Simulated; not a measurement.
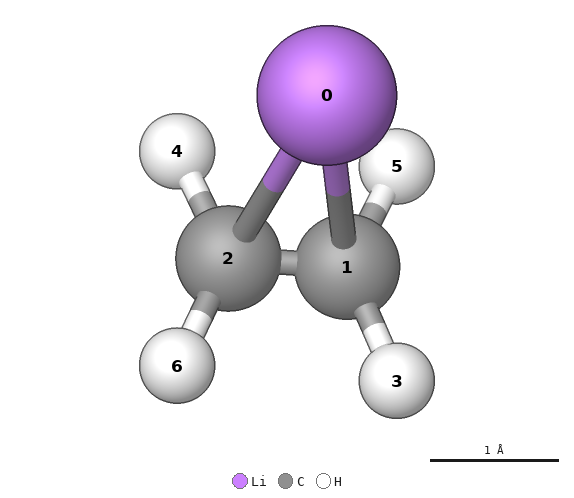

The structure as it stands in the input. Atoms are numbered from 0, in the order of the input.

The calculation was set up as follows.

```yaml
crystal:
  periodic: [false, false, false]
  atoms:
    - {symbol: Li, position_ang: [-1.560902, -0.818855, -1.163604]}
    - {symbol: C, position_ang: [0.056207, -0.078288, 0.558633]}
    - {symbol: C, position_ang: [0.415137, 0.325588, -0.207276]}
    - {symbol: H, position_ang: [0.494483, -1.045800, 0.742014]}
    - {symbol: H, position_ang: [0.049892, 1.331413, -0.336278]}
    - {symbol: H, position_ang: [-0.614164, 0.583893, 1.081966]}
    - {symbol: H, position_ang: [1.159348, -0.297953, -0.675455]}
basis:
  gaussian: {orbitals: def2-SVP}
total_charge: 1
hamiltonian: {xc: pbe, dispersion: d4}
relax: {f_tol: 0.03, max_steps: 250}
```

It was started with:

```sh
dft run in.yaml --threads 2 --pin off --events-out ev --progress --plain --max-ram 4352MiB
```

What the program printed (its end):

```
684 factors; their error is unknown
mean field -2331.96437613 eV, -85.6981101606 hartree, gradient 7.6e-6 eV, S^2 0.000000; 1 other end points of the search recorded, 0 dependent functions left out
the calculation of the forces begins
reference -2331.96442224 eV, -85.6981118551 hartree; 9, 9 occupied and 48, 48 virtual orbitals, 684 factors
Total energy: -2332.02388948 eV, -85.7002972357 hartree
Atom 0 at    -1.466403    -0.769672    -1.093829 Å, force    -0.001386    -0.000700    -0.000960 eV/Å
Atom 1 at    -0.038193    -0.175699     0.718014 Å, force     0.003884     0.004284    -0.003624 eV/Å
Atom 2 at     0.480050     0.407639    -0.388413 Å, force     0.000645    -0.002558     0.007535 eV/Å
Atom 3 at     0.296651    -1.173779     1.056374 Å, force     0.002147    -0.000973     0.002512 eV/Å
Atom 4 at     0.214325     1.441978    -0.675234 Å, force     0.001407     0.003445    -0.000098 eV/Å
Atom 5 at    -0.745485     0.360955     1.377173 Å, force    -0.005352    -0.001330    -0.000103 eV/Å
Atom 6 at     1.259055    -0.091425    -0.994085 Å, force    -0.001345    -0.002167    -0.005263 eV/Å
Dipole moment:    -1.118117    -0.586909    -0.833886 e Å
```

The run behind this (7 atoms in its input) took 7 s (wall time) on 2 threads of Arm Neoverse V1. The host was shared, and the program was a development build.
